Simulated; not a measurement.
Run report: Al$_{32}$N$_{31}$O, geometry relaxation (part 1 of 2)

- system: Al$_{32}$N$_{31}$O (defect cell, 64 atoms in the cell)
- method: DFT, PBEsol, PAW, plane waves

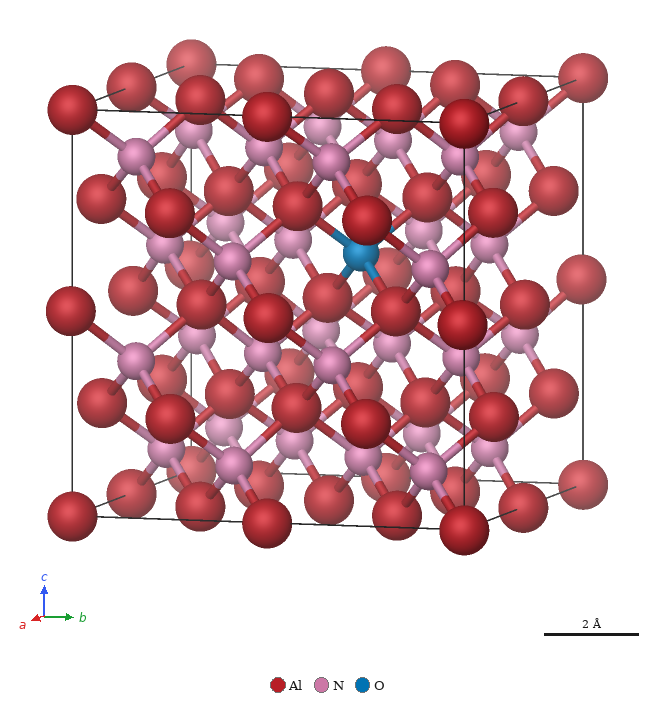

Figure 1. The starting structure (ball-and-stick view of the cell of the calculation, seen slightly off an axis). Near neighbours in the crystal (not all of them lie inside the picture): Al has 4 N at 1.82 to 1.98 Å; Al has 3 N at 1.85 to 1.92 Å and 1 O at 1.87 to 1.95 Å; N has 4 Al at 1.82 to 1.98 Å; O has 4 Al at 1.87 to 1.95 Å.

Input:
```yaml
crystal:
  lattice:
    - [8.755444, 0.000000, 0.000000]
    - [0.000000, 8.755444, 0.000000]
    - [0.000000, 0.000000, 8.755444]
  atoms:
    - { symbol: Al, position: [0.001490, 0.000904, 0.998638] }
    - { symbol: Al, position: [0.999340, 0.995804, 0.503292] }
    - { symbol: Al, position: [0.997247, 0.496532, 0.997998] }
    - { symbol: Al, position: [0.998081, 0.500188, 0.503361] }
    - { symbol: Al, position: [0.497860, 0.998714, 0.997495] }
    - { symbol: Al, position: [0.501219, 0.003768, 0.497686] }
    - { symbol: Al, position: [0.496576, 0.502398, 0.999085] }
    - { symbol: Al, position: [0.503296, 0.500999, 0.497710], spin: 0.2 }
    - { symbol: Al, position: [0.249391, 0.248676, 0.998855] }
    - { symbol: Al, position: [0.249561, 0.251101, 0.500080] }
    - { symbol: Al, position: [0.250948, 0.749729, 0.001468] }
    - { symbol: Al, position: [0.246893, 0.749571, 0.493638] }
    - { symbol: Al, position: [0.749420, 0.250654, 0.003141] }
    - { symbol: Al, position: [0.752150, 0.254607, 0.500479] }
    - { symbol: Al, position: [0.746501, 0.751902, 0.997772] }
    - { symbol: Al, position: [0.752409, 0.750581, 0.500746], spin: 0.2 }
    - { symbol: Al, position: [0.252282, 0.002157, 0.251311] }
    - { symbol: Al, position: [0.251997, 0.001654, 0.749358] }
    - { symbol: Al, position: [0.254318, 0.502851, 0.250184] }
    - { symbol: Al, position: [0.249042, 0.498392, 0.748816] }
    - { symbol: Al, position: [0.746390, 0.999069, 0.248931] }
    - { symbol: Al, position: [0.751276, 0.998445, 0.751568] }
    - { symbol: Al, position: [0.748955, 0.496062, 0.254307] }
    - { symbol: Al, position: [0.747491, 0.498611, 0.750227], spin: 0.2 }
    - { symbol: Al, position: [0.997567, 0.249624, 0.246911] }
    - { symbol: Al, position: [0.999331, 0.248615, 0.752863] }
    - { symbol: Al, position: [0.996423, 0.748579, 0.251521] }
    - { symbol: Al, position: [0.999494, 0.752239, 0.751839] }
    - { symbol: Al, position: [0.502594, 0.250855, 0.252496] }
    - { symbol: Al, position: [0.500620, 0.247703, 0.751256] }
    - { symbol: Al, position: [0.500556, 0.749339, 0.248466] }
    - { symbol: Al, position: [0.499644, 0.754205, 0.752774], spin: 0.2 }
    - { symbol: N, position: [0.124945, 0.121627, 0.123572] }
    - { symbol: N, position: [0.121800, 0.124380, 0.627240] }
    - { symbol: N, position: [0.128563, 0.627337, 0.126431] }
    - { symbol: N, position: [0.123438, 0.631043, 0.625265] }
    - { symbol: N, position: [0.620614, 0.124867, 0.126251] }
    - { symbol: N, position: [0.621614, 0.121720, 0.628330] }
    - { symbol: N, position: [0.624659, 0.628843, 0.124497] }
    - { symbol: N, position: [0.370031, 0.376087, 0.127360] }
    - { symbol: N, position: [0.377329, 0.374615, 0.621776] }
    - { symbol: N, position: [0.373201, 0.875277, 0.126022] }
    - { symbol: N, position: [0.375448, 0.875065, 0.627221] }
    - { symbol: N, position: [0.876598, 0.375659, 0.122672] }
    - { symbol: N, position: [0.873135, 0.370696, 0.624217] }
    - { symbol: N, position: [0.875459, 0.871775, 0.125204] }
    - { symbol: N, position: [0.872260, 0.875037, 0.622754] }
    - { symbol: N, position: [0.374746, 0.128408, 0.378103] }
    - { symbol: N, position: [0.374071, 0.120029, 0.882795] }
    - { symbol: N, position: [0.373235, 0.625825, 0.374620] }
    - { symbol: N, position: [0.375382, 0.628989, 0.875353] }
    - { symbol: N, position: [0.876403, 0.125343, 0.371069] }
    - { symbol: N, position: [0.872221, 0.124729, 0.873358] }
    - { symbol: N, position: [0.873212, 0.625067, 0.377373] }
    - { symbol: N, position: [0.875990, 0.623645, 0.877461] }
    - { symbol: N, position: [0.127611, 0.370226, 0.370530] }
    - { symbol: N, position: [0.129357, 0.374371, 0.872882] }
    - { symbol: N, position: [0.123162, 0.876255, 0.376601] }
    - { symbol: N, position: [0.124765, 0.873219, 0.875753] }
    - { symbol: N, position: [0.624489, 0.372357, 0.370835] }
    - { symbol: N, position: [0.621410, 0.374577, 0.876589] }
    - { symbol: N, position: [0.626210, 0.879025, 0.377784] }
    - { symbol: N, position: [0.630833, 0.877598, 0.871657] }
    - { symbol: O, position: [0.628605, 0.624215, 0.625687], spin: 0.2 }
  symmetry: { detect: false }
kpoints:
  mp_grid: { grid: [1, 1, 1], shift: [0.25, 0.25, 0.25] }
hamiltonian:
  xc: pbesol
magnetization:
  spin_polarized: true
scf:
  occupations: { method: fermi_dirac, width: 0.01 }
relax:
  f_tol: 0.03
  max_steps: 80
  escape_saddle: false
  adjacent_minimum: "off"
output:
  forces: true
  eigenvalues: true
  populations: true
```

Hardware: 8 threads of Intel Xeon @ 2.50GHz, 18 GiB of memory available, shared host.

Run as:
```bash
dft run in.yaml --threads 8 --pin off --max-ram 17100MiB --runs-dir r --events-out ev --progress --plain
```

Log:
```
Pseudopotentials: kind: paw
Functional definition: PBEsol
  exchange = pbesol_x
  correlation = pbesol_c
Crystal: 64 atoms, lattice volume = 671.173 Å³
Basis set: ecut = 420 eV, 13205 PW (Γ), exchange–correlation on 120×120×120 points (8 copies of the dense FFT grid, shifted against one another)
Bands: 193, of which v1, the nominal top of the filled ones, is band 129 counted from 1 (128 counted from 0)
Symmetry: 1 space group operations
k-points: 1
Non-local potential: Al, projectors of the file, l = 0: 2, l = 1: 2, l = 2: 1
Non-local potential: N, projectors of the file, l = 0: 2, l = 1: 2, l = 2: 1
Non-local potential: O, projectors of the file, l = 0: 2, l = 1: 2, l = 2: 1
PAW form: soft (Blöchl's): semilocal exchange-correlation on the pseudo side does not see the compensation charge
PAW frozen core: Al, regenerated for the run's functional, and the local potential with it (the file was generated under x = pbe(κ = 0.804, μ = 0.2195149727645171), c = pbe(β = 0.06672455060314922))
PAW frozen core: N, regenerated for the run's functional, and the local potential with it (the file was generated under x = pbe(κ = 0.804, μ = 0.2195149727645171), c = pbe(β = 0.06672455060314922))
PAW frozen core: O, regenerated for the run's functional, and the local potential with it (the file was generated under x = pbe(κ = 0.804, μ = 0.2195149727645171), c = pbe(β = 0.06672455060314922))
PAW one-centre angular grid: Al, 110 points (default); XC on 64 Gauss nodes
PAW one-centre angular grid: N, 110 points (default); XC on 64 Gauss nodes
PAW one-centre angular grid: O, 110 points (default); XC on 64 Gauss nodes
Initial density: superposition of atomic densities (chi_scale 0.1, normalization cell, long waves kept (reshape's long-wave potential 0.18 eV rms))
Starting moments: Σ|m| = 1 μB on 5 of 64 sites
Initial wavefunctions: pseudopotential atomic-orbital guess
Functional: x = pbesol(κ = 0.804, μ = 0.12345679012345678), c = pbesol(β = 0.046)
SCF iter   1: F=—  HF=-29212.939057 eV  |F-HF|=—  |Δ(HF+E_count)|=         —  Δρ=6.58e-2 (↑6.58e-2 ↓6.52e-2)  dr2=1.49e2  dr2_m=4.42e-2  M=0.715 μB ∫|m|=0.724 μB  β_m=0.30  ethr=3.10e-3  ⟨swp⟩=6.0  Hψ=1656  notcnv=0  defer=58
preconditioner: auto → Kerker (q_TF=auto, 2.325 Å⁻¹)  [metal: Δε(μ)=0.006 eV  Ē_g=14.234 eV  σ=0.010 eV  W_gap=0.15  n_scr=146 (ndim 8)  ℏωp=23.0 eV  f_vac=0.000  D(μ)=60.69/eV (n_scr^D=738)]
spin=Collinear: Kerker preconditioning applied to the charge; magnetization (m = ρ↑ − ρ↓) channel mixes plain (no charge-response kernel on spin).
SCF iter   2: F=—  HF=-29183.623988 eV  |F-HF|=—  |Δ(HF+E_count)|=    2.93e1  Δρ=3.62e-2 (↑3.61e-2 ↓3.62e-2)  dr2=4.97e1  dr2_m=2.64e-2  M=0.798 μB ∫|m|=0.827 μB  β_m=0.30  ethr=3.10e-3  ⟨swp⟩=3.0  Hψ=740  notcnv=0  defer=98
preconditioner: auto → Resta (q_TF=auto, 2.325 Å⁻¹)  ε∞=3.8  [insulator: Δε(μ)=0.044 eV  Ē_g=13.714 eV  σ=0.010 eV  W_gap=0.80  n_scr=146 (ndim 8)  ℏωp=23.0 eV  f_vac=0.000  D(μ)=18.17/eV (n_scr^D=122)  ε∞_Penn≈3.8]
spin=Collinear: Resta preconditioning applied to the charge; magnetization (m = ρ↑ − ρ↓) channel mixes plain (no charge-response kernel on spin).
SCF iter   3: F=—  HF=-29169.968172 eV  |F-HF|=—  |Δ(HF+E_count)|=    1.37e1  Δρ=1.73e-2 (↑1.72e-2 ↓1.73e-2)  dr2=5.53e0  dr2_m=1.31e-2  M=0.953 μB ∫|m|=1.031 μB  β_m=0.30  ethr=3.10e-3  ⟨swp⟩=3.0  Hψ=662  notcnv=0  defer=106
SCF iter   4: F=—  HF=-29168.469228 eV  |F-HF|=—  |Δ(HF+E_count)|=    1.50e0  Δρ=4.03e-3 (↑3.73e-3 ↓4.03e-3)  dr2=2.69e-1  dr2_m=5.11e-3  M=0.984 μB ∫|m|=1.027 μB  β_m=0.30  ethr=2.15e-3  ⟨swp⟩=3.0  Hψ=484  notcnv=0  defer=108
SCF iter   5: F=—  HF=-29168.457715 eV  |F-HF|=—  |Δ(HF+E_count)|=   1.15e-2  Δρ=1.82e-3 (↑1.60e-3 ↓1.82e-3)  dr2=9.23e-2  dr2_m=2.93e-3  M=0.994 μB ∫|m|=1.049 μB  β_m=0.30  ethr=1.05e-4  ⟨swp⟩=3.5  Hψ=641  notcnv=0  defer=108
SCF iter   6: F=—  HF=-29168.452133 eV  |F-HF|=—  |Δ(HF+E_count)|=   5.58e-3  Δρ=7.65e-4 (↑6.44e-4 ↓7.65e-4)  dr2=6.17e-3  dr2_m=1.72e-3  M=0.997 μB ∫|m|=1.066 μB  β_m=0.30  ethr=3.59e-5  ⟨swp⟩=4.5  Hψ=513  notcnv=0  defer=108
SCF iter   7: F=—  HF=-29168.453828 eV  |F-HF|=—  |Δ(HF+E_count)|=   1.69e-3  Δρ=5.79e-4 (↑5.01e-4 ↓5.79e-4)  dr2=1.93e-3  dr2_m=9.91e-4  M=0.999 μB ∫|m|=1.078 μB  β_m=0.30  ethr=2.40e-6  ⟨swp⟩=2.5  Hψ=631  notcnv=0  defer=108
Mixer restart at iter 7: flushing history
spin-set hold released at iteration 7 (site moments contracting): the magnetisation degrees of freedom join the quasi-Newton model from the next iteration; the mixer history was flushed
SCF iter   8: F=—  HF=-29168.455214 eV  |F-HF|=—  |Δ(HF+E_count)|=   1.39e-3  Δρ=4.38e-4 (↑3.81e-4 ↓4.38e-4)  dr2=1.15e-3  dr2_m=5.90e-4  M=0.999 μB ∫|m|=1.088 μB  β_m=0.65  ethr=7.52e-7  ⟨swp⟩=2.0  Hψ=379  notcnv=0  defer=108
SCF iter   9: F=—  HF=-29168.457324 eV  |F-HF|=—  |Δ(HF+E_count)|=   2.11e-3  Δρ=6.19e-5 (↑6.19e-5 ↓5.72e-5)  dr2=7.53e-5  dr2_m=1.21e-5  M=1.000 μB ∫|m|=1.122 μB  β_m=0.77  ethr=4.49e-7  ⟨swp⟩=3.5  Hψ=566  notcnv=0  defer=108
SCF iter  10: F=—  HF=-29168.457338 eV  |F-HF|=—  |Δ(HF+E_count)|=   1.37e-5  Δρ=3.32e-5 (↑3.32e-5 ↓2.48e-5)  dr2=2.10e-5  dr2_m=1.02e-6  M=1.000 μB ∫|m|=1.127 μB  β_m=0.76  ethr=8.75e-9  ⟨swp⟩=22.0  Hψ=2740  notcnv=0
SCF iter  11: F=-29168.457334 eV  HF=-29168.457334 eV  |F-HF|=3.29e-7  |Δ(HF+E_count)|=   3.85e-6  Δρ=6.12e-6 (↑6.12e-6 ↓5.14e-6)  dr2=6.33e-7  dr2_m=4.82e-8  M=1.000 μB ∫|m|=1.128 μB  ethr=8.17e-9  ⟨swp⟩=6.0  Hψ=1255  notcnv=0
SCF 1 converged in 11 iterations: F = -29168.457334 eV  dr2 = 6.33e-7
  greatest PAW one-centre occupation: 0.871 electrons in one spin orbital (limit 2), on the O atom at site 63 (counted from 0), in its partial waves of l = 0
relax step   1: F+E_penalty+E_count = -29168.45733366 eV  Δ(F+E_penalty+E_count) = +0.000e0 eV  max|allowed force component| = 1.755e0 eV/Å  Δτ_max = 0.0000 Å  (11 SCF iters, dr2 threshold 2.25e-5 eV, accepted)
Initial density: handed on by an earlier stage of this run
Starting moments: Σ|m| = 1 μB on 5 of 64 sites; this step starts from the density that it was given
Initial wavefunctions: those handed on with the density
iter 1 solved again at ethr=5.33e-5 eV; its pass at ethr=3.10e-3 eV (dr2=1.37e-1 eV) is discarded
SCF iter   1: F=—  HF=-29169.323077 eV  |F-HF|=—  |Δ(HF+E_count)|=         —  Δρ=2.05e-3 (↑2.05e-3 ↓2.00e-3)  dr2=1.38e-1  dr2_m=5.59e-4  M=1.000 μB ∫|m|=1.131 μB  β_m=0.30  ethr=5.33e-5  ⟨swp⟩=2.0  Hψ=1188  notcnv=0  defer=112
preconditioner: auto → Resta (q_TF=auto, 2.325 Å⁻¹)  ε∞=4.1  [insulator: Δε(μ)=0.174 eV  Ē_g=13.020 eV  σ=0.010 eV  W_gap=1.00  n_scr=146 (ndim 8)  ℏωp=22.9 eV  f_vac=0.000  D(μ)=0.04/eV (n_scr^D=0)  ε∞_Penn≈4.1]
spin=Collinear: Resta preconditioning applied to the charge; magnetization (m = ρ↑ − ρ↓) channel mixes plain (no charge-response kernel on spin).
SCF iter   2: F=—  HF=-29169.297765 eV  |F-HF|=—  |Δ(HF+E_count)|=   2.53e-2  Δρ=1.31e-3 (↑1.31e-3 ↓1.28e-3)  dr2=5.90e-2  dr2_m=3.34e-4  M=1.000 μB ∫|m|=1.133 μB  β_m=0.55  ethr=5.33e-5  ⟨swp⟩=2.0  Hψ=284  notcnv=0  defer=112
SCF iter   3: F=—  HF=-29169.279920 eV  |F-HF|=—  |Δ(HF+E_count)|=   1.78e-2  Δρ=3.49e-4 (↑3.49e-4 ↓3.16e-4)  dr2=3.09e-3  dr2_m=4.22e-5  M=1.000 μB ∫|m|=1.139 μB  β_m=0.58  ethr=2.30e-5  ⟨swp⟩=3.5  Hψ=490  notcnv=0  defer=112
SCF iter   4: F=—  HF=-29169.279278 eV  |F-HF|=—  |Δ(HF+E_count)|=   6.42e-4  Δρ=1.08e-4 (↑1.08e-4 ↓9.60e-5)  dr2=3.72e-4  dr2_m=5.35e-6  M=1.000 μB ∫|m|=1.142 μB  β_m=0.77  ethr=1.20e-6  ⟨swp⟩=2.0  Hψ=619  notcnv=0  defer=112
SCF iter   5: F=-29169.279186 eV  HF=-29169.279215 eV  |F-HF|=2.86e-5  |Δ(HF+E_count)|=   6.30e-5  Δρ=3.86e-5 (↑3.59e-5 ↓3.86e-5)  dr2=3.67e-5  dr2_m=2.09e-7  M=1.000 μB ∫|m|=1.144 μB  ethr=3.89e-8  ⟨swp⟩=17.5  Hψ=2160  notcnv=0
SCF 2 converged in 5 iterations: F = -29169.279186 eV  dr2 = 3.67e-5
relax step   2: F+E_penalty+E_count = -29169.27918612 eV  Δ(F+E_penalty+E_count) = -8.219e-1 eV  max|allowed force component| = 9.293e-1 eV/Å  Δτ_max = 0.0454 Å  (5 SCF iters, dr2 threshold 1.00e-4 eV, accepted)
SCF iter   1: F=—  HF=-29169.733155 eV  |F-HF|=—  |Δ(HF+E_count)|=         —  Δρ=2.38e-3 (↑2.38e-3 ↓2.32e-3)  dr2=1.84e-1  dr2_m=8.83e-4  M=1.000 μB ∫|m|=1.131 μB  β_m=0.30  ethr=5.36e-4  ⟨swp⟩=3.5  Hψ=757  notcnv=0  defer=112
preconditioner: auto → Resta (q_TF=auto, 2.325 Å⁻¹)  ε∞=4.1  [insulator: Δε(μ)=0.207 eV  Ē_g=13.139 eV  σ=0.010 eV  W_gap=1.00  n_scr=146 (ndim 8)  ℏωp=23.0 eV  f_vac=0.000  D(μ)=0.01/eV (n_scr^D=0)  ε∞_Penn≈4.1]
spin=Collinear: Resta preconditioning applied to the charge; magnetization (m = ρ↑ − ρ↓) channel mixes plain (no charge-response kernel on spin).
SCF iter   2: F=—  HF=-29169.697917 eV  |F-HF|=—  |Δ(HF+E_count)|=   3.52e-2  Δρ=1.53e-3 (↑1.53e-3 ↓1.49e-3)  dr2=7.74e-2  dr2_m=5.25e-4  M=1.000 μB ∫|m|=1.132 μB  β_m=0.56  ethr=7.16e-5  ⟨swp⟩=2.0  Hψ=457  notcnv=0  defer=112
SCF iter   3: F=—  HF=-29169.674415 eV  |F-HF|=—  |Δ(HF+E_count)|=   2.35e-2  Δρ=3.81e-4 (↑3.81e-4 ↓3.30e-4)  dr2=2.98e-3  dr2_m=5.94e-5  M=1.000 μB ∫|m|=1.134 μB  β_m=0.56  ethr=3.01e-5  ⟨swp⟩=4.0  Hψ=503  notcnv=0  defer=112
SCF iter   4: F=—  HF=-29169.673691 eV  |F-HF|=—  |Δ(HF+E_count)|=   7.24e-4  Δρ=1.39e-4 (↑1.39e-4 ↓1.15e-4)  dr2=4.46e-4  dr2_m=1.30e-5  M=1.000 μB ∫|m|=1.135 μB  β_m=0.77  ethr=1.16e-6  ⟨swp⟩=2.0  Hψ=658  notcnv=0  defer=112
SCF iter   5: F=—  HF=-29169.673668 eV  |F-HF|=—  |Δ(HF+E_count)|=   2.27e-5  Δρ=5.69e-5 (↑5.59e-5 ↓5.69e-5)  dr2=7.10e-5  dr2_m=5.02e-7  M=1.000 μB ∫|m|=1.136 μB  β_m=0.67  ethr=1.74e-7  ⟨swp⟩=2.0  Hψ=520  notcnv=0  defer=112
iter 6 did not close the SCF: its close was put off for a magnetic moment that had not settled (scf_convergence_deferred on its scf_iter line)
SCF iter   6: F=-29169.673651 eV  HF=-29169.673653 eV  |F-HF|=2.05e-6  |Δ(HF+E_count)|=   1.50e-5  Δρ=1.30e-5 (↑1.30e-5 ↓1.30e-5)  dr2=4.43e-6  dr2_m=1.42e-7  M=1.000 μB ∫|m|=1.136 μB  β_m=0.76  ethr=2.10e-8  ⟨swp⟩=20.0  Hψ=2331  notcnv=0
SCF iter   7: F=-29169.673652 eV  HF=-29169.673653 eV  |F-HF|=2.33e-7  |Δ(HF+E_count)|=   4.61e-7  Δρ=4.20e-6 (↑4.20e-6 ↓4.12e-6)  dr2=4.17e-7  dr2_m=8.39e-9  M=1.000 μB ∫|m|=1.137 μB  ethr=1.72e-9  ⟨swp⟩=3.0  Hψ=1122  notcnv=0
SCF 3 converged in 7 iterations: F = -29169.673652 eV  dr2 = 4.17e-7
  greatest PAW one-centre occupation: 0.861 electrons in one spin orbital (limit 2), on the O atom at site 63 (counted from 0), in its partial waves of l = 0
relax step   3: F+E_penalty+E_count = -29169.67365234 eV  Δ(F+E_penalty+E_count) = -3.945e-1 eV  max|allowed force component| = 1.106e-1 eV/Å  Δτ_max = 0.0639 Å  (7 SCF iters, dr2 threshold 5.40e-5 eV, accepted)
SCF iter   1: F=—  HF=-29169.677857 eV  |F-HF|=—  |Δ(HF+E_count)|=         —  Δρ=2.63e-4 (↑2.63e-4 ↓2.50e-4)  dr2=1.68e-3  dr2_m=1.07e-5  M=1.000 μB ∫|m|=1.140 μB  β_m=0.30  ethr=8.51e-6  ⟨swp⟩=3.0  Hψ=750  notcnv=0  defer=112
preconditioner: auto → Resta (q_TF=auto, 2.325 Å⁻¹)  ε∞=4.1  [insulator: Δε(μ)=0.231 eV  Ē_g=13.130 eV  σ=0.010 eV  W_gap=1.00  n_scr=146 (ndim 8)  ℏωp=23.0 eV  f_vac=0.000  D(μ)=0.00/eV (n_scr^D=0)  ε∞_Penn≈4.1]
spin=Collinear: Resta preconditioning applied to the charge; magnetization (m = ρ↑ − ρ↓) channel mixes plain (no charge-response kernel on spin).
SCF iter   2: F=—  HF=-29169.677566 eV  |F-HF|=—  |Δ(HF+E_count)|=   2.90e-4  Δρ=1.37e-4 (↑1.37e-4 ↓1.30e-4)  dr2=4.46e-4  dr2_m=6.30e-6  M=1.000 μB ∫|m|=1.140 μB  β_m=0.44  ethr=6.52e-7  ⟨swp⟩=1.0  Hψ=444  notcnv=0  defer=112
SCF iter   3: F=—  HF=-29169.677491 eV  |F-HF|=—  |Δ(HF+E_count)|=   7.58e-5  Δρ=5.22e-5 (↑5.22e-5 ↓4.77e-5)  dr2=5.57e-5  dr2_m=1.85e-6  M=1.000 μB ∫|m|=1.140 μB  β_m=0.63  ethr=1.73e-7  ⟨swp⟩=2.5  Hψ=490  notcnv=0  defer=112
SCF iter   4: F=—  HF=-29169.677221 eV  |F-HF|=—  |Δ(HF+E_count)|=   2.69e-4  Δρ=1.12e-5 (↑1.12e-5 ↓9.43e-6)  dr2=2.47e-6  dr2_m=1.43e-7  M=1.000 μB ∫|m|=1.140 μB  β_m=0.77  ethr=2.17e-8  ⟨swp⟩=2.0  Hψ=497  notcnv=0  defer=112
SCF iter   5: F=—  HF=-29169.677222 eV  |F-HF|=—  |Δ(HF+E_count)|=   4.67e-7  Δρ=6.40e-6 (↑6.40e-6 ↓6.14e-6)  dr2=8.45e-7  dr2_m=1.10e-8  M=1.000 μB ∫|m|=1.140 μB  β_m=0.67  ethr=9.61e-10  ⟨swp⟩=2.0  Hψ=531  notcnv=0  defer=112
iter 6 did not close the SCF: its close was put off for a magnetic moment that had not settled (scf_convergence_deferred on its scf_iter line)
SCF iter   6: F=-29169.677222 eV  HF=-29169.677222 eV  |F-HF|=2.78e-8  |Δ(HF+E_count)|=   1.63e-7  Δρ=1.67e-6 (↑1.67e-6 ↓1.45e-6)  dr2=5.70e-8  dr2_m=2.67e-9  M=1.000 μB ∫|m|=1.140 μB  β_m=0.80  ethr=3.89e-11  ⟨swp⟩=13.0  Hψ=2017  notcnv=0
SCF iter   7: F=-29169.677222 eV  HF=-29169.677222 eV  |F-HF|=3.75e-9  |Δ(HF+E_count)|=   6.61e-9  Δρ=4.79e-7 (↑4.26e-7 ↓4.79e-7)  dr2=5.49e-9  dr2_m=9.90e-11  M=1.000 μB ∫|m|=1.140 μB  ethr=2.22e-11  ⟨swp⟩=1.0  Hψ=925  notcnv=0
SCF 4 converged in 7 iterations: F = -29169.677222 eV  dr2 = 5.49e-9
relax step   4: F+E_penalty+E_count = -29169.67722153 eV  Δ(F+E_penalty+E_count) = -3.569e-3 eV  max|allowed force component| = 1.732e-2 eV/Å  Δτ_max = 0.0068 Å  (7 SCF iters, accepted)
```

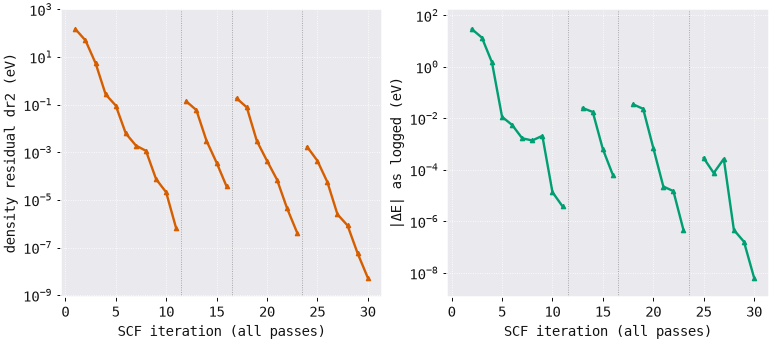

Figure 2. Convergence of the self-consistent field: density residual dr2 and size of the energy change against the SCF iteration. The dotted lines part the SCF passes of the relaxation: geometry steps, rejected trials and re-solves on a re-selected basis. The passes take 11, 5, 7 and 7 iterations.

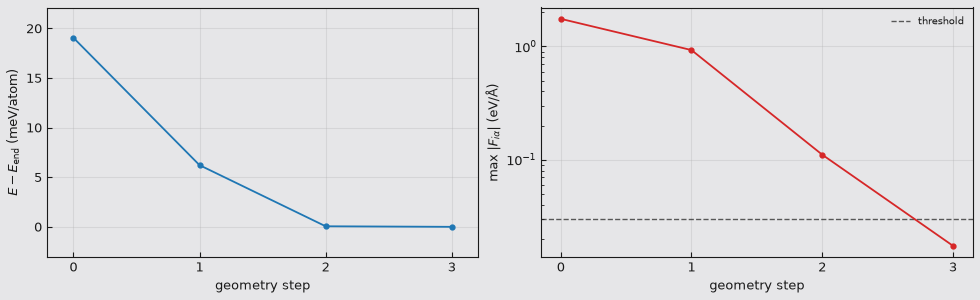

Figure 3. Progress of the relaxation, step by step (the first geometry is step 0 here and step 1 in the log).
